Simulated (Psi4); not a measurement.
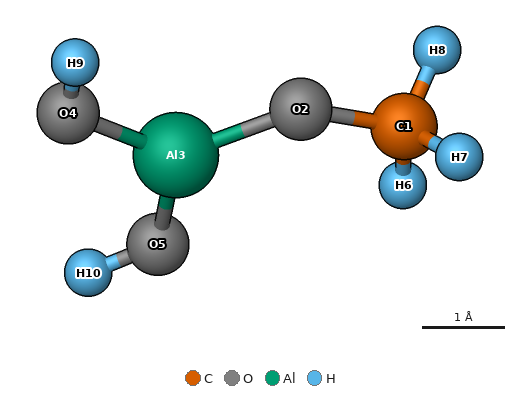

**Figure 1.** The structure (ball-and-stick view, seen at a tilt; atoms are numbered from 1 in the order of the input). Sticks mark near contacts. Bond lengths as drawn: Al–O 1.68 to 1.69 Å, C–H 1.09 to 1.10 Å, C–O 1.40 Å and H–O 0.96 Å.

# Single-point calculation, with input and output: CH5AlO3

- system: CH5AlO3, SMILES C[O][Al]([OH])[OH]
- method: MP2/def2-QZVPP, RHF (Psi4 1.11)

The geometry was optimised with PBE0/def2-TZVP.

Input (run.py):
```python
import psi4

psi4.set_memory(5500000000)
psi4.set_num_threads(2)
psi4.core.set_output_file('psi4.out', False)

with open('ch5alo3.xyz') as f:
    atoms = ''.join(f.readlines()[2:])
molecule = psi4.geometry('0 1\n' + atoms + 'symmetry c1')

psi4.set_options({
    'basis': 'def2-QZVPP',
    'scf_type': 'df',
    'num_frozen_docc': 9,
})

energy_value = psi4.energy('mp2', molecule=molecule)
print(f'mp2 energy: {energy_value:.10f} Eh')
```

File ch5alo3.xyz:
```
10
CH5AlO3
C     -0.615277     1.036126     1.359700
O     -0.299661    -0.178415     0.740303
Al     0.372926    -0.608347    -0.735115
O      0.585859    -2.234833    -1.139325
O      0.840704     0.597381    -1.821604
H     -0.333806     1.902730     0.750940
H     -0.096431     1.111108     2.320888
H     -1.691683     1.090136     1.553062
H      0.333054    -2.944193    -0.551144
H      1.229295     0.397836    -2.671257
```

Hardware: 2 threads of Intel Xeon (Sapphire Rapids), 32 GiB of memory available, shared host.

Run as:
```bash
python run.py
```

Log:
```
=> Loading Basis Set <=

    Name: DEF2-QZVPP
    Role: ORBITAL
    Keyword: BASIS

         ---------------------------------------------------------
                                   SCF
                              RHF Reference
                        2 Threads,   5245 MiB Core
         ---------------------------------------------------------

  ==> Geometry <==

    Molecular point group: c1
    Full point group: C1

    Geometry (in Angstrom), charge = 0, multiplicity = 1:

       Center              X                  Y                   Z               Mass
    ------------   -----------------  -----------------  -----------------  -----------------
         C           -0.834172230049     1.378013059468     1.768625893040    12.000000000000
         O           -0.518556230049     0.163472059468     1.149228893040    15.994914619570
         AL           0.154030769951    -0.266459940532    -0.326189106960    26.981538530000
         O            0.366963769951    -1.892945940532    -0.730399106960    15.994914619570
         O            0.621808769951     0.939268059468    -1.412678106960    15.994914619570
         H           -0.552701230049     2.244617059468     1.159865893040     1.007825032230
         H           -0.315326230049     1.452995059468     2.729813893040     1.007825032230
         H           -1.910578230049     1.432023059468     1.961987893040     1.007825032230
         H            0.114158769951    -2.602305940532    -0.142218106960     1.007825032230
         H            1.010399769951     0.739723059468    -2.262331106960     1.007825032230

  Running in c1 symmetry.

  Rotational constants: A =      0.21242  B =      0.09258  C =      0.06527 [cm^-1]
  Rotational constants: A =   6368.32593  B =   2775.37163  C =   1956.62334 [MHz]
  Nuclear repulsion =  228.405094536078394

  Charge       = 0
  Multiplicity = 1
  Electrons    = 48
  Nalpha       = 24
  Nbeta        = 24

  ==> Algorithm <==

  SCF Algorithm Type is DF.
  DIIS enabled.
  MOM disabled.
  Fractional occupation disabled.
  Guess Type is SAD.
  Energy threshold   = 1.00e-08
  Density threshold  = 1.00e-08
  Integral threshold = 1.00e-12

  ==> Primary Basis <==

  Basis Set: DEF2-QZVPP
    Blend: DEF2-QZVPP
    Number of shells: 140
    Number of basis functions: 448
    Number of Cartesian functions: 549
    Spherical Harmonics?: true
    Max angular momentum: 4

   => Loading Basis Set <=

    Name: (DEF2-QZVPP AUX)
    Role: JKFIT
    Keyword: DF_BASIS_SCF

  ==> Integral Setup <==

  DFHelper Memory: AOs need 0.705 GiB; user supplied 3.842 GiB.
  SCF_SUBTYPE=INCORE selected. In-core MEM_DF algorithm will be used.
  Using in-core AOs.

  ==> MemDFJK: Density-Fitted J/K Matrices <==

    J tasked:                   Yes
    K tasked:                   Yes
    wK tasked:                   No
    Memory [MiB]:              3933
    Algorithm:                 Core
    Schwarz Cutoff:           1E-12
    Mask sparsity (%):      15.8622
    Fitting Condition:        1E-10

   => Auxiliary Basis Set <=

  Basis Set: (DEF2-QZVPP AUX)
    Blend: DEF2-UNIVERSAL-JKFIT
    Number of shells: 168
    Number of basis functions: 524
    Number of Cartesian functions: 623
    Spherical Harmonics?: true
    Max angular momentum: 4

  Minimum eigenvalue in the overlap matrix is 9.2132666055E-05.
  Reciprocal condition number of the overlap matrix is 9.9012901744E-06.
    Using symmetric orthogonalization.

  ==> Pre-Iterations <==

  SCF Guess: Superposition of Atomic Densities via on-the-fly atomic UHF (no occupation information).

   -------------------------
    Irrep   Nso     Nmo
   -------------------------
     A        448     448
   -------------------------
    Total     448     448
   -------------------------

  ==> Iterations <==

                           Total Energy        Delta E     RMS |[F,P]|

   @DF-RHF iter SAD:  -505.84416543659654   -5.05844e+02   0.00000e+00
   @DF-RHF iter   1:  -507.32027995138299   -1.47611e+00   1.93654e-03 DIIS/ADIIS
   @DF-RHF iter   2:  -507.49312950352072   -1.72850e-01   1.32824e-03 DIIS/ADIIS
   @DF-RHF iter   3:  -507.60496115672981   -1.11832e-01   9.77456e-05 DIIS
   @DF-RHF iter   4:  -507.60636243299484   -1.40128e-03   2.73488e-05 DIIS
   @DF-RHF iter   5:  -507.60647689180331   -1.14459e-04   7.00585e-06 DIIS
   @DF-RHF iter   6:  -507.60648442238681   -7.53058e-06   2.30800e-06 DIIS
   @DF-RHF iter   7:  -507.60648517824416   -7.55857e-07   7.34116e-07 DIIS
   @DF-RHF iter   8:  -507.60648525649890   -7.82547e-08   2.38629e-07 DIIS
   @DF-RHF iter   9:  -507.60648526668570   -1.01868e-08   6.22774e-08 DIIS
   @DF-RHF iter  10:  -507.60648526756620   -8.80505e-10   1.52421e-08 DIIS
   @DF-RHF iter  11:  -507.60648526762674   -6.05382e-11   3.06285e-09 DIIS
  Energy and wave function converged.

  ==> Post-Iterations <==

    Orbital Energies [Eh]
    ---------------------

    Doubly Occupied:

       1A    -58.460416     2A    -20.536342     3A    -20.535740
       4A    -20.529223     5A    -11.268504     6A     -4.874175
       7A     -3.192180     8A     -3.189803     9A     -3.189657
      10A     -1.325538    11A     -1.307393    12A     -1.300209
      13A     -0.911520    14A     -0.696805    15A     -0.672457
      16A     -0.635737    17A     -0.615635    18A     -0.607898
      19A     -0.524809    20A     -0.522931    21A     -0.512671
      22A     -0.493166    23A     -0.456516    24A     -0.443026

    Virtual:

      25A      0.065846    26A      0.081418    27A      0.086822
      28A      0.095916    29A      0.138241    30A      0.163343
      31A      0.166999    32A      0.178117    33A      0.207720
      34A      0.211288    35A      0.221153    36A      0.233809
      37A      0.245557    38A      0.257486    39A      0.267237
      40A      0.297375    41A      0.307377    42A      0.332157
      43A      0.337497    44A      0.365059    45A      0.386082
      46A      0.412229    47A      0.446645    48A      0.447174
      49A      0.472465    50A      0.481166    51A      0.482255
      52A      0.484506    53A      0.501252    54A      0.508239
      55A      0.517479    56A      0.528758    57A      0.558008
      58A      0.560223    59A      0.590696    60A      0.597523
      61A      0.623193    62A      0.635643    63A      0.640774
      64A      0.642834    65A      0.659820    66A      0.677917
      67A      0.683412    68A      0.688581    69A      0.690138
      70A      0.734837    71A      0.738214    72A      0.743951
      73A      0.746950    74A      0.791246    75A      0.797442
      76A      0.813137    77A      0.839529    78A      0.896442
      79A      0.937438    80A      0.949302    81A      0.951658
      82A      0.963031    83A      0.995753    84A      0.997902
      85A      1.020809    86A      1.055053    87A      1.059108
      88A      1.089601    89A      1.101659    90A      1.126550
      91A      1.133974    92A      1.136714    93A      1.168883
      94A      1.180100    95A      1.189185    96A      1.209209
      97A      1.216291    98A      1.231563    99A      1.244497
     100A      1.263877   101A      1.296222   102A      1.302862
     103A      1.328108   104A      1.360120   105A      1.407254
     106A      1.433897   107A      1.434419   108A      1.479638
     109A      1.500555   110A      1.515066   111A      1.532623
     112A      1.567880   113A      1.573751   114A      1.575764
     115A      1.588797   116A      1.601264   117A      1.614265
     118A      1.615860   119A      1.621795   120A      1.636795
     121A      1.685372   122A      1.692082   123A      1.718529
     124A      1.790476   125A      1.798886   126A      1.816430
     127A      1.844665   128A      1.872496   129A      1.878403
     130A      1.884508   131A      1.910416   132A      1.961266
     133A      1.990929   134A      1.999990   135A      2.030175
     136A      2.031021   137A      2.042560   138A      2.070241
     139A      2.097441   140A      2.121430   141A      2.145199
     142A      2.152347   143A      2.160651   144A      2.175351
     145A      2.197071   146A      2.201482   147A      2.229661
     148A      2.250220   149A      2.268245   150A      2.313956
     151A      2.315289   152A      2.329006   153A      2.336826
     154A      2.354090   155A      2.407780   156A      2.409776
     157A      2.439000   158A      2.449895   159A      2.460815
     160A      2.503123   161A      2.516452   162A      2.545200
     163A      2.553153   164A      2.596078   165A      2.604166
     166A      2.609785   167A      2.632308   168A      2.666157
     169A      2.689854   170A      2.710970   171A      2.725687
     172A      2.776764   173A      2.797619   174A      2.836694
     175A      2.842504   176A      2.853139   177A      2.862706
     178A      2.894743   179A      2.935487   180A      2.951931
     181A      2.962312   182A      2.977980   183A      2.986751
     184A      3.029118   185A      3.040942   186A      3.068927
     187A      3.117611   188A      3.120670   189A      3.133740
     190A      3.157716   191A      3.183720   192A      3.206121
     193A      3.242113   194A      3.309301   195A      3.333238
     196A      3.363112   197A      3.374642   198A      3.418556
     199A      3.453317   200A      3.520589   201A      3.523076
     202A      3.539961   203A      3.594521   204A      3.641295
     205A      3.676654   206A      3.689076   207A      3.762912
     208A      3.788924   209A      3.859230   210A      3.870468
     211A      3.956602   212A      4.008433   213A      4.018853
     214A      4.022872   215A      4.082426   216A      4.111515
     217A      4.121323   218A      4.155369   219A      4.158390
     220A      4.163363   221A      4.236964   222A      4.255869
     223A      4.286676   224A      4.298966   225A      4.335371
     226A      4.378073   227A      4.425805   228A      4.430645
     229A      4.517793   230A      4.538234   231A      4.563853
     232A      4.564689   233A      4.627657   234A      4.664319
     235A      4.674456   236A      4.689328   237A      4.719295
     238A      4.760774   239A      4.773050   240A      4.807941
     241A      4.832340   242A      4.893299   243A      4.920619
     244A      4.924145   245A      4.968965   246A      5.007159
     247A      5.066429   248A      5.112922   249A      5.185154
     250A      5.209108   251A      5.211571   252A      5.411430
     253A      5.437033   254A      5.550111   255A      5.608403
     256A      5.735644   257A      5.758988   258A      5.791269
     259A      5.800626   260A      5.834736   261A      5.895535
     262A      5.952798   263A      5.989557   264A      6.017509
     265A      6.048031   266A      6.079707   267A      6.088723
     268A      6.136843   269A      6.153391   270A      6.177687
     271A      6.179884   272A      6.183958   273A      6.195445
     274A      6.243345   275A      6.274661   276A      6.285314
     277A      6.360216   278A      6.423321   279A      6.490549
     280A      6.493020   281A      6.515082   282A      6.528667
     283A      6.602915   284A      6.615741   285A      6.635978
     286A      6.678155   287A      6.683928   288A      6.733165
     289A      6.752805   290A      6.783454   291A      6.928808
     292A      6.985593   293A      7.008109   294A      7.034766
     295A      7.038018   296A      7.052684   297A      7.117009
     298A      7.140556   299A      7.234996   300A      7.310032
     301A      7.338772   302A      7.389654   303A      7.590585
     304A      7.606880   305A      7.665185   306A      7.702492
     307A      7.756780   308A      7.766001   309A      7.769949
     310A      7.788899   311A      7.807478   312A      7.807618
     313A      7.862435   314A      7.920953   315A      7.956890
     316A      7.970726   317A      8.005323   318A      8.028012
     319A      8.031875   320A      8.060325   321A      8.100907
     322A      8.121700   323A      8.140924   324A      8.146784
     325A      8.194644   326A      8.198659   327A      8.225996
     328A      8.253234   329A      8.306918   330A      8.317580
     331A      8.362304   332A      8.535685   333A      8.546975
     334A      8.563836   335A      8.673497   336A      8.681881
     337A      8.692300   338A      8.724002   339A      8.761494
     340A      8.766936   341A      8.804095   342A      8.842824
     343A      8.947646   344A      9.002395   345A      9.007443
     346A      9.069207   347A      9.099628   348A      9.112471
     349A      9.113990   350A      9.124167   351A      9.127639
     352A      9.186152   353A      9.194917   354A      9.218822
     355A      9.251045   356A      9.281326   357A      9.311604
     358A      9.448578   359A      9.449151   360A      9.454095
     361A      9.467155   362A      9.479735   363A      9.508937
     364A      9.640667   365A      9.651874   366A      9.656311
     367A      9.708337   368A      9.805625   369A      9.900989
     370A     10.018836   371A     10.041029   372A     10.132960
     373A     10.189121   374A     10.277967   375A     10.304290
     376A     10.343337   377A     10.465849   378A     10.556927
     379A     10.700634   380A     10.718572   381A     10.719940
     382A     10.741372   383A     10.746720   384A     10.835999
     385A     10.867074   386A     10.891146   387A     10.899055
     388A     10.973090   389A     10.974214   390A     11.354064
     391A     11.371841   392A     11.498468   393A     11.523114
     394A     11.730258   395A     11.767038   396A     11.779377
     397A     11.816565   398A     11.858874   399A     11.869650
     400A     11.911499   401A     11.921620   402A     12.062516
     403A     12.118826   404A     12.173947   405A     12.286072
     406A     12.320614   407A     12.326468   408A     12.382950
     409A     12.435934   410A     12.437952   411A     12.494769
     412A     12.529964   413A     12.566639   414A     12.708306
     415A     12.722593   416A     12.841115   417A     12.955916
     418A     12.983390   419A     13.006401   420A     13.031949
     421A     13.089692   422A     13.112374   423A     13.145493
     424A     13.242326   425A     13.382195   426A     13.562192
     427A     13.774163   428A     14.051161   429A     14.157904
     430A     14.515435   431A     14.518672   432A     14.604196
     433A     14.626921   434A     14.798416   435A     14.850403
     436A     15.040835   437A     17.350157   438A     17.358638
     439A     29.858523   440A     47.805530   441A     49.481984
     442A     49.517587   443A     49.524180   444A    150.415955
     445A    256.462738   446A    256.639142   447A    256.653962
     448A    258.875740

    Final Occupation by Irrep:
              A
    DOCC [    24 ]
    NA   [    24 ]
    NB   [    24 ]

  @DF-RHF Final Energy:  -507.60648526762674

   => Energetics <=

    Nuclear Repulsion Energy =            228.4050945360783942
    One-Electron Energy =               -1158.4184565626517269
    Two-Electron Energy =                 422.4068767589465665
    Total Energy =                       -507.6064852676267378

Computation Completed

Properties will be evaluated at   0.000000,   0.000000,   0.000000 [a0]

Properties computed using the SCF density matrix

 Multipole Moments:

 ------------------------------------------------------------------------------------
     Multipole            Electronic (a.u.)      Nuclear  (a.u.)        Total (a.u.)
 ------------------------------------------------------------------------------------

 L = 1.  Multiply by 2.5417464519 to convert [e a0] to [Debye]
 Dipole X            :          1.6343656           -1.6912105           -0.0568449
 Dipole Y            :         -3.3891397            3.3060850           -0.0830547
 Dipole Z            :         -3.4121457            3.5293071            0.1171613
 Magnitude           :                                                    0.1544545

 ------------------------------------------------------------------------------------

	total time  =          8 seconds =       0.13 minutes

  //>>>>>>>>>>>>>>>>>>>>>>>>>>>>>>>>>>>//
  //               DFMP2               //
  //<<<<<<<<<<<<<<<<<<<<<<<<<<<<<<<<<<<//

   => Loading Basis Set <=

    Name: (DEF2-QZVPP AUX)
    Role: RIFIT
    Keyword: DF_BASIS_MP2

	 --------------------------------------------------------
	                          DF-MP2
	      2nd-Order Density-Fitted Moller-Plesset Theory
	              RMP2 Wavefunction,   2 Threads

	 --------------------------------------------------------

   => Auxiliary Basis Set <=

  Basis Set: (DEF2-QZVPP AUX)
    Blend: DEF2-QZVPP-RI
    Number of shells: 253
    Number of basis functions: 1011
    Number of Cartesian functions: 1341
    Spherical Harmonics?: true
    Max angular momentum: 5

	 --------------------------------------------------------
	                 NBF =   448, NAUX =  1011
	 --------------------------------------------------------
	   CLASS    FOCC     OCC    AOCC    AVIR     VIR    FVIR
	   PAIRS       9      24      15     424     424       0
	 --------------------------------------------------------

	-----------------------------------------------------------
	 ==================> DF-MP2 Energies <====================
	-----------------------------------------------------------
	 Reference Energy          =    -507.6064852676267378 [Eh]
	 Singles Energy            =      -0.0000000000000000 [Eh]
	 Same-Spin Energy          =      -0.2504415956486895 [Eh]
	 Opposite-Spin Energy      =      -0.7948003937980666 [Eh]
	 Correlation Energy        =      -1.0452419894467559 [Eh]
	 Total Energy              =    -508.6517272570735031 [Eh]
	-----------------------------------------------------------
	 ================> DF-SCS-MP2 Energies <==================
	-----------------------------------------------------------
	 SCS Same-Spin Scale       =       0.3333333333333333 [-]
	 SCS Opposite-Spin Scale   =       1.2000000000000000 [-]
	 SCS Same-Spin Energy      =      -0.0834805318828965 [Eh]
	 SCS Opposite-Spin Energy  =      -0.9537604725576798 [Eh]
	 SCS Correlation Energy    =      -1.0372410044405762 [Eh]
	 SCS Total Energy          =    -508.6437262720673402 [Eh]
	-----------------------------------------------------------

	total time  =          5 seconds =       0.08 minutes
```

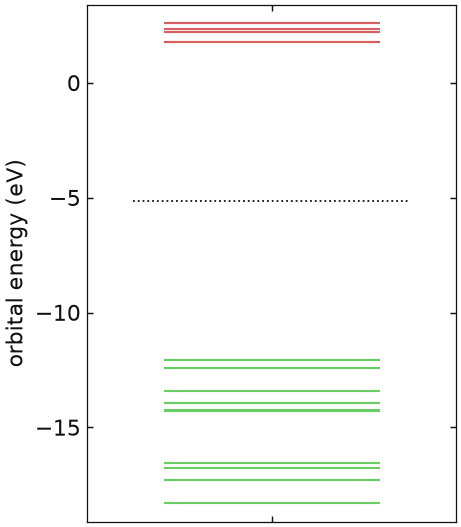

**Figure 2.** Orbital energies near the frontier (SCF reference); the dotted line parts filled from empty levels, and levels within 0.02 eV of each other stand side by side. Highest filled −12.06 eV, lowest empty 1.79 eV, 13.85 eV apart.

Key numbers:

- outcome: converged
- total energy: −508.651727 hartree
- SCF energy: −507.606485 hartree
- MP2 energy: −508.651727 hartree
- correlation energy: −1.045242 hartree
- basis functions: 448
- HOMO of the SCF reference: −12.06 eV
- LUMO of the SCF reference: 1.79 eV
- wall time: 15 s (CPU time 30 s)
- peak memory: 1.9 GiB
